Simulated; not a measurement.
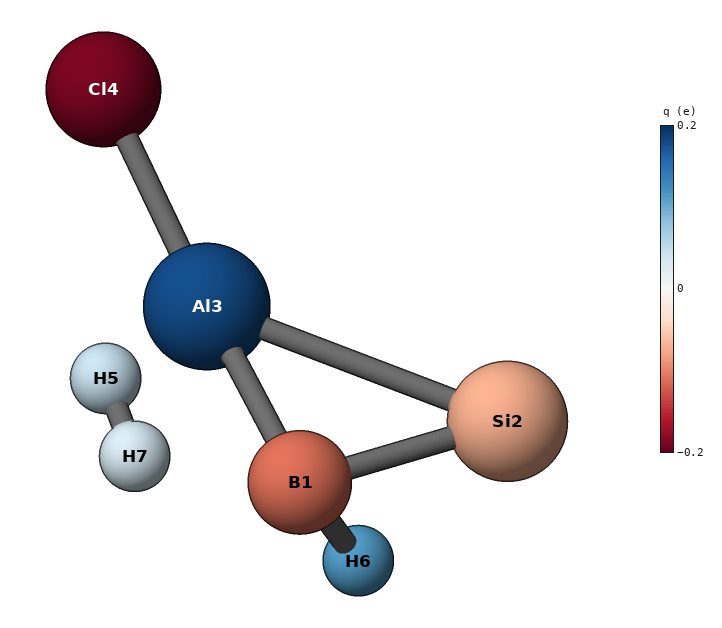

Atoms are coloured by their Mulliken charges. The computed structure is the end point of a PBE0-D4/def2-TZVP optimisation. No frequency run is at hand to confirm it as a minimum. Level of theory: RKS PBE0-D4/def2-TZVP.

> Which atom carries the highest charge (most positive or least negative)?

Al3 (0.18 e).

> And the lowest?

Cl4 (−0.19 e).

List the Mulliken charges.

| atom | value (e) |
| --- | --- |
| B1 | −0.11 |
| Si2 | −0.07 |
| Al3 | 0.18 |
| Cl4 | −0.19 |
| H5 | 0.05 |
| H6 | 0.11 |
| H7 | 0.04 |

Mulliken values depend strongly on the basis set and can even reverse the polarity of a bond.

Run time: the PBE0-D4/def2-TZVP run behind this (7 atoms in its input) needed 47 s (wall time) on 2 threads of Arm Neoverse V1. The host was shared with other jobs. The program was a development build.
